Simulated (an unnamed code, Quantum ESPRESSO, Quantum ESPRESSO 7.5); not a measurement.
# Fe(110), 4 layers, one monolayer of F on longbridge sites: capacitance across a vacuum gap

Wanted: the capacitance of Fe(110), 4 layers, one monolayer of F on longbridge sites by the effective screening medium.

Program: Quantum ESPRESSO 7.5. Level of theory: plane-wave DFT, PBE, GBRV ultrasoft pseudopotentials (geometry by the unnamed code with PAW datasets; geometry under PBE). Results are calculated unless marked as measured.

## (1) The starting structure

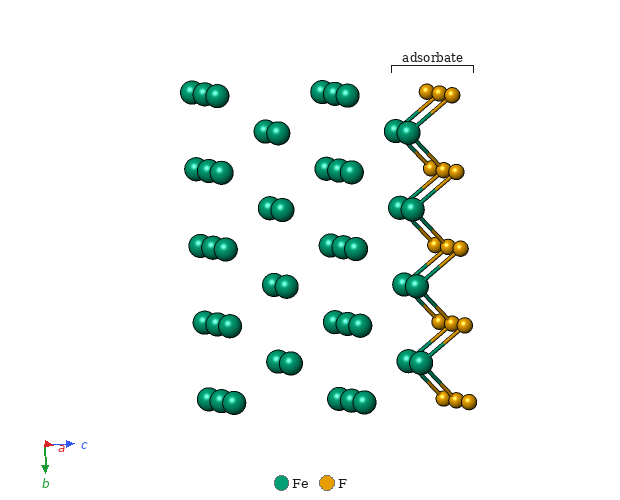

The starting structure, seen from the side, with the c axis across the page (iron teal, fluorine orange). 2×4×1 cells are drawn. Bonds to atoms that aren't drawn are left out. Some periodic images of atoms are drawn too.

The cell holds 5 atoms: 4 Fe and 1 F. Cell: a = 2.485 Å, b = 2.485 Å, c = 24.088 Å, α = 90.0°, β = 90.0°, γ = 70.5°. It derives from Fe. Vacuum lies along c.

## (2) Geometry from the unnamed code

The geometry comes first, from a plane-wave PAW code, so that the later runs on this slab share one structure.

input.yaml reads:

```yaml
crystal:
  lattice:
    - [2.029396462, -1.435, 0.0]
    - [2.029396462, 1.435, 0.0]
    - [0.0, 0.0, 24.088189386]
  atoms:
    - { symbol: Fe, position: [0.0, 0.0, 0.3238101409], spin: 2.5 }
    - { symbol: Fe, position: [0.5, 0.5, 0.4080587505], spin: 2.5 }
    - { symbol: Fe, position: [0.0, 0.0, 0.49230736], spin: 2.5 }
    - { symbol: Fe, position: [0.5, 0.5, 0.5765559695], spin: 2.5 }
    - { symbol: F, position: [0.0, 0.0, 0.627617916] }
magnetization:
  spin_polarized: true
kpoints:
  mp_grid: { grid: [12, 12, 1] }
hamiltonian:
  xc: pbe
scf:
  occupations: { method: fermi_dirac, width: 0.1 }
  convergence: { dr2_threshold: 1.0e-08 }
efield:
  axis: 3
  dipole_correction: true
  ramp_position: 0.97
  ramp_width: 0.04
relax:
  f_tol: 0.01
  constraints: [{ sites: [0, 1] }]
output:
  write_potential: true
  write_density: true
  volumetric_format: npy
```

Launch:

```console
dft run input.yaml --threads 4 --pin off --max-ram 8192MiB --backend cpu --events-out ev --progress --plain --runs-dir out
```

Numbers of over 12 decimals in the logs are rounded to 6 here.

The log of the run:

```text
Engine: dft, aarch64-unknown-linux-gnu
Pseudopotentials: kind: paw
Pseudopotential: Fe, paw, valence charge 16, recommended cutoff 420 eV (normal), Fe.paw
Pseudopotential: F, paw, valence charge 7, recommended cutoff 420 eV (normal), F.paw
Functional definition: PBE
  parameter kappa = 0.804
  parameter beta = 0.066725
  exchange = pbe_x(kappa = kappa, mu = beta*pi^2/3)
  correlation = pbe_c(beta = beta)
Crystal: 5 atoms, lattice volume = 140.298 Å³
Basis set: ecut = 420 eV, 2715 PW (Γ), exchange–correlation on 36×36×324 points (8 copies of the dense FFT grid, shifted against one another)
Bands: 49, of which v1, the nominal top of the filled ones, is band 36 counted from 1 (35 counted from 0)
Symmetry: 4 space group operations
k-points: 43 of 144
Non-local potential: Fe, projectors of the file, l = 0: 3, l = 1: 2, l = 2: 3, l = 3: 1
Non-local potential: F, projectors of the file, l = 0: 2, l = 1: 2, l = 2: 1
PAW form: soft (Blöchl's): semilocal exchange-correlation on the pseudo side does not see the compensation charge
PAW one-centre angular grid: Fe, 590 points (default); XC on 64 Gauss nodes
PAW one-centre angular grid: F, 110 points (default); XC on 64 Gauss nodes
Initial density: superposition of atomic densities (neutral atoms: chi_scale 0, normalization atom)
Starting moments: Σ|m| = 10 μB on 4 of 5 sites
Initial wavefunctions: pseudopotential atomic-orbital guess
Functional: x = pbe(κ = 0.804, μ = 0.219515), c = pbe(β = 0.066725)
SCF iter   1: F=—  HF=-18728.095188 eV  |F-HF|=—  |Δ(HF+E_count)|=         —  Δρ=5.02e-2 (↑2.53e-2 ↓5.02e-2)  dr2=8.31e0  dr2_m=6.82e-1  M=9.867 μB ∫|m|=9.972 μB  β_m=1.00  ethr=3.10e-3  p=-0.000 e·Å  D=-8.24e-6 V/Å  ΔV_dip=0.00 eV  dr2_dipole=3.37e-2  V_vac-E_F(+/−)=7.52/7.52 eV  ⟨swp⟩=11.5  Hψ=22199  notcnv=0  defer=64
Mixer restart at iter 1: flushing history
efield: sawtooth ramp at fractional position 0.9700 (set: `efield.ramp_position`, or a place that a band, a saddle search or an elastic batch's reference lends), width 0.0400; the density the first Hamiltonian is built on has a dipole p = -0.000 e·Å; the dipole correction subtracts the counter field D = -8.24e-6 V/Å, which shifts the + side's vacuum level by +0.00 eV against the − side's; the planar-averaged density in the ramp window peaks in size at 8.4e-6 e/Å³
preconditioner: auto → LDOS  [metal: Δε(μ)=0.007 eV  Ē_g=8.844 eV  σ=0.100 eV  W_gap=0.02  n_scr=18 (ndim 8)  ℏωp=19.6 eV  f_vac=0.573  D(μ)=4.71/eV (n_scr^D=18)]
spin=Collinear: LDOS preconditioning applied to the charge; magnetization (m = ρ↑ − ρ↓) channel mixes plain (no charge-response kernel on spin).
SCF iter   2: F=—  HF=-18726.710696 eV  |F-HF|=—  |Δ(HF+E_count)|=    1.38e0  Δρ=1.63e-2 (↑1.57e-2 ↓1.63e-2)  dr2=1.18e0  dr2_m=9.05e-2  M=9.953 μB ∫|m|=10.243 μB  β_m=0.35  ethr=3.10e-3  p=0.004 e·Å  D=5.80e-3 V/Å  ΔV_dip=-0.14 eV  dr2_dipole=9.94e-3  V_vac-E_F(+/−)=6.23/6.37 eV  ⟨swp⟩=2.8  Hψ=7767  notcnv=0  defer=186
density mixer auto → msr1: a metal under ldos (density of states about μ 2.43 of a free-electron gas's, 18 screened modes)
SCF iter   3: F=—  HF=-18727.714802 eV  |F-HF|=—  |Δ(HF+E_count)|=    1.00e0  Δρ=9.06e-3 (↑7.88e-3 ↓9.06e-3)  dr2=2.99e-1  dr2_m=2.59e-2  M=9.979 μB ∫|m|=10.336 μB  β_m=0.47  ethr=1.66e-3  p=-0.000 e·Å  D=-1.35e-4 V/Å  ΔV_dip=0.00 eV  dr2_dipole=2.16e-2  V_vac-E_F(+/−)=5.68/5.67 eV  ⟨swp⟩=3.0  Hψ=7406  notcnv=0  defer=190
SCF iter   4: F=—  HF=-18728.525325 eV  |F-HF|=—  |Δ(HF+E_count)|=         —  Δρ=1.16e-2 (↑1.16e-2 ↓9.11e-3)  dr2=2.07e-1  dr2_m=1.22e-1  M=10.385 μB ∫|m|=10.802 μB  β_m=0.47  ethr=4.22e-4  p=-0.022 e·Å  D=-2.87e-2 V/Å  ΔV_dip=0.69 eV  dr2_dipole=7.06e-2  V_vac-E_F(+/−)=5.79/5.10 eV  ⟨swp⟩=3.1  Hψ=7097  notcnv=0  defer=191
SCF iter   5: F=—  HF=-18728.615502 eV  |F-HF|=—  |Δ(HF+E_count)|=         —  Δρ=5.23e-3 (↑5.23e-3 ↓4.77e-3)  dr2=3.26e-2  dr2_m=2.94e-2  M=10.373 μB ∫|m|=10.799 μB  β_m=0.47  ethr=2.91e-4  p=-0.037 e·Å  D=-4.77e-2 V/Å  ΔV_dip=1.15 eV  dr2_dipole=1.40e-2  V_vac-E_F(+/−)=6.10/4.95 eV  ⟨swp⟩=2.5  Hψ=6453  notcnv=0  defer=191
SCF iter   6: F=—  HF=-18728.637292 eV  |F-HF|=—  |Δ(HF+E_count)|=   2.18e-2  Δρ=3.74e-3 (↑3.74e-3 ↓2.90e-3)  dr2=1.37e-2  dr2_m=1.32e-2  M=10.403 μB ∫|m|=10.833 μB  β_m=0.74  ethr=4.59e-5  p=-0.044 e·Å  D=-5.65e-2 V/Å  ΔV_dip=1.36 eV  dr2_dipole=6.60e-3  V_vac-E_F(+/−)=6.25/4.89 eV  ⟨swp⟩=2.2  Hψ=5980  notcnv=0  defer=185
SCF iter   7: F=—  HF=-18728.649916 eV  |F-HF|=—  |Δ(HF+E_count)|=   1.26e-2  Δρ=1.31e-3 (↑1.31e-3 ↓5.12e-4)  dr2=3.03e-3  dr2_m=3.80e-4  M=10.420 μB ∫|m|=10.862 μB  β_m=0.61  ethr=1.93e-5  p=-0.055 e·Å  D=-7.06e-2 V/Å  ΔV_dip=1.70 eV  dr2_dipole=7.24e-5  V_vac-E_F(+/−)=6.46/4.75 eV  ⟨swp⟩=2.6  Hψ=8394  notcnv=0  defer=199
SCF iter   8: F=—  HF=-18728.649756 eV  |F-HF|=—  |Δ(HF+E_count)|=   1.60e-4  Δρ=2.92e-4 (↑2.92e-4 ↓2.26e-4)  dr2=2.96e-4  dr2_m=3.80e-5  M=10.431 μB ∫|m|=10.873 μB  β_m=0.58  ethr=4.26e-6  p=-0.054 e·Å  D=-6.97e-2 V/Å  ΔV_dip=1.68 eV  dr2_dipole=4.11e-5  V_vac-E_F(+/−)=6.44/4.76 eV  ⟨swp⟩=2.8  Hψ=8383  notcnv=0  defer=194
SCF iter   9: F=—  HF=-18728.649800 eV  |F-HF|=—  |Δ(HF+E_count)|=   4.35e-5  Δρ=1.19e-4 (↑9.55e-5 ↓1.19e-4)  dr2=1.06e-5  dr2_m=1.27e-5  M=10.430 μB ∫|m|=10.874 μB  β_m=0.69  ethr=4.17e-7  p=-0.054 e·Å  D=-7.00e-2 V/Å  ΔV_dip=1.69 eV  dr2_dipole=2.24e-6  V_vac-E_F(+/−)=6.43/4.75 eV  ⟨swp⟩=2.7  Hψ=6570  notcnv=0  defer=195
SCF iter  10: F=—  HF=-18728.649819 eV  |F-HF|=—  |Δ(HF+E_count)|=   1.93e-5  Δρ=6.64e-5 (↑6.64e-5 ↓3.63e-5)  dr2=7.46e-6  dr2_m=1.37e-6  M=10.431 μB ∫|m|=10.875 μB  β_m=0.67  ethr=1.49e-8  p=-0.054 e·Å  D=-7.03e-2 V/Å  ΔV_dip=1.69 eV  dr2_dipole=1.32e-7  V_vac-E_F(+/−)=6.43/4.74 eV  ⟨swp⟩=3.1  Hψ=8348  notcnv=0  defer=195
SCF iter  11: F=—  HF=-18728.649820 eV  |F-HF|=—  |Δ(HF+E_count)|=   1.39e-6  Δρ=3.57e-5 (↑3.57e-5 ↓1.38e-5)  dr2=1.70e-6  dr2_m=4.37e-7  M=10.432 μB ∫|m|=10.876 μB  β_m=0.60  ethr=1.05e-8  p=-0.055 e·Å  D=-7.03e-2 V/Å  ΔV_dip=1.69 eV  dr2_dipole=1.10e-7  V_vac-E_F(+/−)=6.43/4.74 eV  ⟨swp⟩=2.2  Hψ=7060  notcnv=0  defer=195
SCF iter  12: F=—  HF=-18728.649820 eV  |F-HF|=—  |Δ(HF+E_count)|=   1.49e-7  Δρ=9.86e-6 (↑9.86e-6 ↓8.22e-6)  dr2=9.13e-8  dr2_m=8.73e-8  M=10.432 μB ∫|m|=10.876 μB  β_m=0.70  ethr=2.39e-9  p=-0.055 e·Å  D=-7.03e-2 V/Å  ΔV_dip=1.69 eV  dr2_dipole=5.60e-11  V_vac-E_F(+/−)=6.43/4.74 eV  ⟨swp⟩=3.1  Hψ=7808  notcnv=0  defer=195
[...]
preconditioner: auto → LDOS  [metal: Δε(μ)=0.018 eV  Ē_g=8.346 eV  σ=0.100 eV  W_gap=0.04  n_scr=12 (ndim 8)  ℏωp=19.6 eV  f_vac=0.582  D(μ)=3.93/eV (n_scr^D=16)]
spin=Collinear: LDOS preconditioning applied to the charge; magnetization (m = ρ↑ − ρ↓) channel mixes plain (no charge-response kernel on spin).
SCF iter   2: F=—  HF=-18728.779128 eV  |F-HF|=—  |Δ(HF+E_count)|=   4.14e-5  Δρ=1.02e-4 (↑1.02e-4 ↓9.20e-5)  dr2=6.36e-5  dr2_m=1.26e-6  M=10.424 μB ∫|m|=10.865 μB  β_m=0.32  ethr=3.14e-7  p=-0.089 e·Å  D=-1.15e-1 V/Å  ΔV_dip=2.78 eV  dr2_dipole=2.72e-5  V_vac-E_F(+/−)=7.51/4.73 eV  ⟨swp⟩=2.1  Hψ=6121  notcnv=0  defer=200
density mixer auto → msr1: a metal under ldos (density of states about μ 2.23 of a free-electron gas's, 18 screened modes)
SCF iter   3: F=—  HF=-18728.779124 eV  |F-HF|=—  |Δ(HF+E_count)|=   3.55e-6  Δρ=8.67e-5 (↑8.67e-5 ↓6.18e-5)  dr2=1.99e-5  dr2_m=3.27e-6  M=10.424 μB ∫|m|=10.865 μB  β_m=0.62  ethr=8.96e-8  p=-0.090 e·Å  D=-1.16e-1 V/Å  ΔV_dip=2.78 eV  dr2_dipole=6.73e-6  V_vac-E_F(+/−)=7.51/4.73 eV  ⟨swp⟩=1.8  Hψ=4843  notcnv=0  defer=200
SCF iter   4: F=—  HF=-18728.779128 eV  |F-HF|=—  |Δ(HF+E_count)|=   4.26e-6  Δρ=4.33e-5 (↑4.33e-5 ↓2.06e-5)  dr2=4.63e-6  dr2_m=4.01e-7  M=10.424 μB ∫|m|=10.865 μB  β_m=0.51  ethr=2.81e-8  p=-0.090 e·Å  D=-1.16e-1 V/Å  ΔV_dip=2.79 eV  dr2_dipole=8.82e-9  V_vac-E_F(+/−)=7.52/4.73 eV  ⟨swp⟩=2.4  Hψ=6409  notcnv=0  defer=200
SCF iter   5: F=—  HF=-18728.779127 eV  |F-HF|=—  |Δ(HF+E_count)|=   9.66e-7  Δρ=1.56e-5 (↑1.56e-5 ↓1.01e-5)  dr2=4.36e-7  dr2_m=1.77e-7  M=10.424 μB ∫|m|=10.865 μB  β_m=0.68  ethr=6.52e-9  p=-0.090 e·Å  D=-1.16e-1 V/Å  ΔV_dip=2.79 eV  dr2_dipole=7.77e-8  V_vac-E_F(+/−)=7.52/4.73 eV  ⟨swp⟩=2.9  Hψ=7348  notcnv=0  defer=200
SCF iter   6: F=—  HF=-18728.779128 eV  |F-HF|=—  |Δ(HF+E_count)|=   2.87e-7  Δρ=5.78e-6 (↑4.21e-6 ↓5.78e-6)  dr2=8.53e-8  dr2_m=2.50e-8  M=10.424 μB ∫|m|=10.865 μB  β_m=0.72  ethr=6.14e-10  p=-0.090 e·Å  D=-1.16e-1 V/Å  ΔV_dip=2.79 eV  dr2_dipole=1.32e-8  V_vac-E_F(+/−)=7.52/4.73 eV  ⟨swp⟩=2.3  Hψ=6129  notcnv=0  defer=200
SCF iter   7: F=—  HF=-18728.779128 eV  |F-HF|=—  |Δ(HF+E_count)|=   8.59e-8  Δρ=6.01e-6 (↑6.01e-6 ↓1.77e-6)  dr2=7.15e-8  dr2_m=1.48e-8  M=10.424 μB ∫|m|=10.865 μB  β_m=0.69  ethr=1.20e-10  p=-0.090 e·Å  D=-1.16e-1 V/Å  ΔV_dip=2.79 eV  dr2_dipole=1.87e-8  V_vac-E_F(+/−)=7.52/4.73 eV  ⟨swp⟩=2.9  Hψ=7789  notcnv=0  defer=200
SCF iter   8: F=—  HF=-18728.779128 eV  |F-HF|=—  |Δ(HF+E_count)|=  2.26e-10  Δρ=1.71e-6 (↑1.71e-6 ↓1.33e-6)  dr2=6.61e-8  dr2_m=8.36e-10  M=10.424 μB ∫|m|=10.865 μB  β_m=0.61  ethr=1.01e-10  p=-0.090 e·Å  D=-1.16e-1 V/Å  ΔV_dip=2.79 eV  dr2_dipole=1.44e-8  V_vac-E_F(+/−)=7.52/4.73 eV  ⟨swp⟩=2.0  Hψ=5791  notcnv=0  defer=200
SCF iter   9: F=—  HF=-18728.779128 eV  |F-HF|=—  |Δ(HF+E_count)|=   9.16e-9  Δρ=2.14e-6 (↑2.14e-6 ↓5.17e-7)  dr2=6.30e-9  dr2_m=1.75e-9  M=10.424 μB ∫|m|=10.865 μB  β_m=0.60  ethr=9.31e-11  p=-0.090 e·Å  D=-1.16e-1 V/Å  ΔV_dip=2.79 eV  dr2_dipole=6.33e-10  V_vac-E_F(+/−)=7.52/4.73 eV  ⟨swp⟩=2.0  Hψ=5295  notcnv=0  defer=200
SCF iter  10: F=—  HF=-18728.779128 eV  |F-HF|=—  |Δ(HF+E_count)|=   3.34e-9  Δρ=1.41e-6 (↑8.69e-7 ↓1.41e-6)  dr2=1.78e-8  dr2_m=1.46e-10  M=10.424 μB ∫|m|=10.865 μB  β_m=0.53  ethr=8.87e-12  p=-0.090 e·Å  D=-1.16e-1 V/Å  ΔV_dip=2.79 eV  dr2_dipole=1.45e-9  V_vac-E_F(+/−)=7.52/4.73 eV  ⟨swp⟩=3.0  Hψ=7183  notcnv=0  defer=200
SCF iter  11: F=-18728.779128 eV  HF=-18728.779128 eV  |F-HF|=6.62e-9  |Δ(HF+E_count)|=   1.09e-9  Δρ=8.10e-7 (↑6.16e-7 ↓8.10e-7)  dr2=6.54e-9  dr2_m=7.50e-11  M=10.424 μB ∫|m|=10.865 μB  ethr=8.87e-12  p=-0.090 e·Å  D=-1.16e-1 V/Å  ΔV_dip=2.79 eV  dr2_dipole=6.57e-10  V_vac-E_F(+/−)=7.52/4.73 eV  ⟨swp⟩=7.1  Hψ=23265  notcnv=0
SCF 4 converged in 11 iterations: F = -18728.779128 eV  dr2 = 6.54e-9
relax step   4: F+E_penalty+E_count = -18728.77912786 eV  Δ(F+E_penalty+E_count) = -7.516e-5 eV  max|allowed force component| = 5.782e-3 eV/Å  Δτ_max = 0.0038 Å  (11 SCF iters, accepted)
NSCF: frozen V_eff on 43 k-points
the band table was solved once a step of the walk had ended and its energy, with any forces and stress, was formed, with the checks that follow a solve (23447 applications of the Hamiltonian). They found nothing against the state; the energy, forces and stress were not computed again (output.eigenvalues in the input reference)
WARN: The output density's exchange-correlation potential varies sharply where the density is thin. Do not read a vacuum level from v_tot or v_xc, or from such a field of the output density. On a cell that repeats whose density bears no net charge and no dipole along the vacuum's axis use v_es (v_loc + v_h of the components); under efield.dipole_correction with no amplitude use v_es + v_field, which holds any externa [...]
SCF converged after 11 iterations
Magnetization: 10.4237 μB (40.7118 up, 30.2882 down)
Absolute magnetization: 10.8648 μB (∫|ρ↑−ρ↓|, with the PAW one-centre terms)
Spin contamination: 0.1746 ħ² per cell (⟨S²⟩ above its minimum at these occupations)
Per-site moments (μB) at R_I (Å): [(2.642776, 1.025266), (2.385253, 1.015777), (2.330230, 1.015777), (2.801131, 0.815554), (0.138951, 0.815554)]
Free energy (F): -18728.779128 eV
Harris-Foulkes:  -18728.779128 eV  (|F-HF|=6.62e-9)
Internal energy: -18728.648304 eV  (E = F + TS)
E sigma→0 (E₀):  -18728.713716 eV
Entropy (-TS):   -0.130824 eV (-26.165 meV/atom)
Fermi energy:    2.558550 eV
Dipole field:    D = -0.115767 V/Å  (p = -0.089759 e·Å, saw-weighted, corrected)
Work function:   Φ+ = 7.5206 eV   Φ− = 4.7319 eV
Levels:          The Fermi level and band energies are counted from a zero that moves with the ramp; work functions are not
--- Per-component energies (eV) ---
  E_band       = -1923.494552
  E_kinetic    = 1600.006945
  E_local      = -136240.056354  (includes V_loc(G=0)·N_el)
  E_nonlocal   = 959.100439
  E_hartree    = 66867.815448
  E_xc         = -546.975897
  E_vxc        = -703.593013  (∫ρ·V_xc dr)
  E_paw        = -5671.411121  (= ΣΔE_a)
  E_vpaw       = -1270.151887  (= ΣTr[D̂ρ^β])
  E_aug_tail   = 0.005318  (compensation charges beyond the density's cutoff)
  E_efield     = 0.005196  (sawtooth field / dipole correction)
  E_vefield    = -4.449783  (∫n·V_field dr)
  E_ewald      = 54302.861723
  E_smearing   = -0.130824  (= −TS)
  E_closure    = 0.000000  (closes the sum)
  Σ components = -18728.779128   (vs F -18728.779128, Δ=0.00e0)
--- Forces (eV/Å), atoms counted from 1 ---
  atom   1  Fe     0.00000000     0.00000000     0.24213779
  atom   2  Fe     0.00000000     0.00000000    -0.24162778
  atom   3  Fe     0.00000000     0.00000000    -0.00525314
  atom   4  Fe     0.00000000     0.00000000     0.00578235
  atom   5  F      0.00000000     0.00000000    -0.00104550
  max |Σ_I F_I| component: 6.28e-6 eV/Å
--- Band table (eV; the first three rows and the last of 86) ---
  k-point 0 ↑: bands = [... 32 lower, 0.7730, 0.8556, 1.2142, 1.2994, 1.3385, 1.4160, 1.4438, 1.4852, ... 9 higher]
  k-point 1 ↑: bands = [... 32 lower, 0.7059, 0.8646, 1.1830, 1.2433, 1.3114, 1.3531, 1.4279, 1.4945, ... 9 higher]
  k-point 2 ↑: bands = [... 32 lower, 0.7459, 0.8895, 0.9948, 1.1995, 1.2972, 1.3708, 1.4352, 1.5304, ... 9 higher]
  k-point 42 ↓: bands = [... 32 lower, 3.9702, 3.9762, 4.7264, 4.8280, 4.8286, 4.9939, 5.1308, 5.1458, ... 9 higher]
--- Relaxed structure (4 steps of the walk, 4 accepted, 0 SCFs on fresh bases) ---
  F+E_penalty+E_count = -18728.77912786 eV   max|allowed force component| = 5.782e-3 eV/Å
  atoms:
    - { symbol: Fe, position: [0.0, 0.0, 0.323810] }
    - { symbol: Fe, position: [0.5, 0.5, 0.408059] }
    - { symbol: Fe, position: [0.0, 0.0, 0.491135] }
    - { symbol: Fe, position: [0.5, 0.5, 0.575100] }
    - { symbol: F, position: [0.0, 0.0, 0.631561] }
```

The job ended after 73 s (4 threads of Arm Neoverse V2, shared host; peak memory 0.73 GiB).

The steps of the relaxation:

```csv
step,energy less that of the first step (eV),largest force component (eV/Å)
1,0.0000,2.0391
2,-0.0941,1.0386
3,-0.1292,0.0534
4,-0.1293,0.0058
```

Forces are held to the 4 operations that the run works with; a distortion that breaks them can't arise in this run.

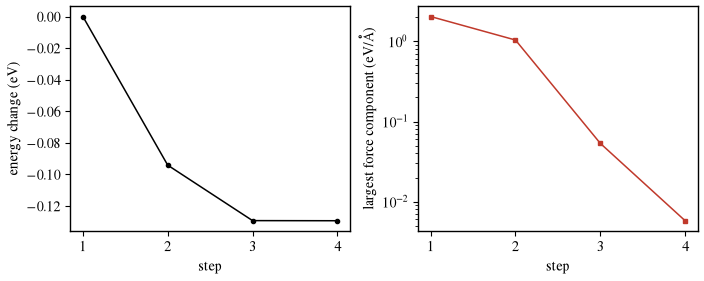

Energy and largest force along the relaxation.

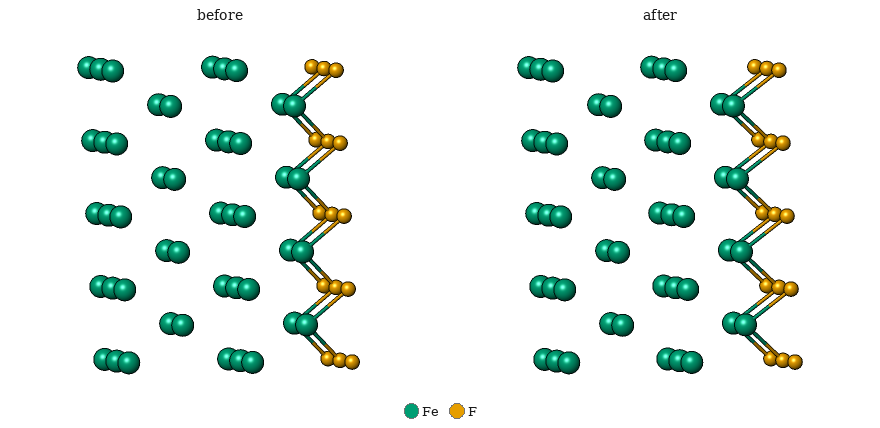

Before and after, at one scale. Bonds to atoms that aren't drawn are left out.

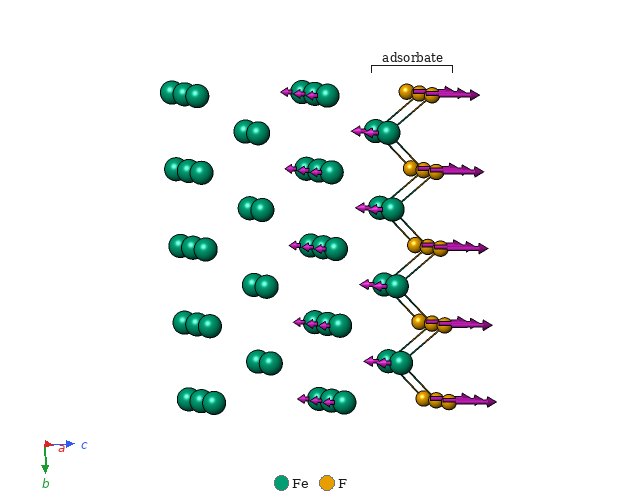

Displacements in the relaxation, exaggerated; the longest in the cell stands for 0.09 Å. Bonds to atoms that aren't drawn are left out. 2×4×1 cells are drawn. Some periodic images of atoms are drawn too.

The atoms that moved most (Å):

```csv
atom,dx,dy,dz,length
F5,0.000,0.000,0.095,0.095
Fe4,0.000,0.000,-0.035,0.035
Fe3,0.000,0.000,-0.028,0.028
```

The relaxed structure:

```xyz
5
Lattice="2.0294 -1.4350 0.0000 2.0294 1.4350 0.0000 0.0000 0.0000 24.0882" Properties=species:S:1:pos:R:3
Fe    0.0000    0.0000    7.8000
Fe    2.0294    0.0000    9.8294
Fe    0.0000    0.0000   11.8306
Fe    2.0294    0.0000   13.8531
F     0.0000    0.0000   15.2132
```

The relaxation lowers the energy by 26 meV an atom. Held were the atoms numbered 1 and 2; the forces quoted are those on the free ones.

This step gave:

| Item | Value |
| --- | --- |
| free energy | -18728.7791 eV |
| energy at zero smearing | -18728.7137 eV |
| smearing term TS | 0.1308 eV |
| Fermi energy | 2.559 eV |
| magnetization | 10.42 μB |
| absolute magnetization | 10.86 μB |
| site moments | 2.643, 2.385, 2.330, 2.801, 0.1390 μB |
| symmetry operations | 4 |
| work function of the upper face | 7.521 eV |
| work function of the lower face | 4.732 eV |
| dipole along the normal | -0.08976 e·Å |

[end of part 1 of 7]

[Logs are printed without paths, hosts, clocks, repeated set-up lines and the standing remarks that a program may print on its own settings, such as how far it seeks lower states.]

[Hosts, paths, dates, database ids (printed as entryN), source tags and the programs' standing remarks are cut or masked in the printed files.]

[Maps of the electrostatic potential energy from the unnamed code leave out the sawtooth potential of an applied field or a dipole correction, so their vacuum need not be flat; planar profiles and work functions include it.]
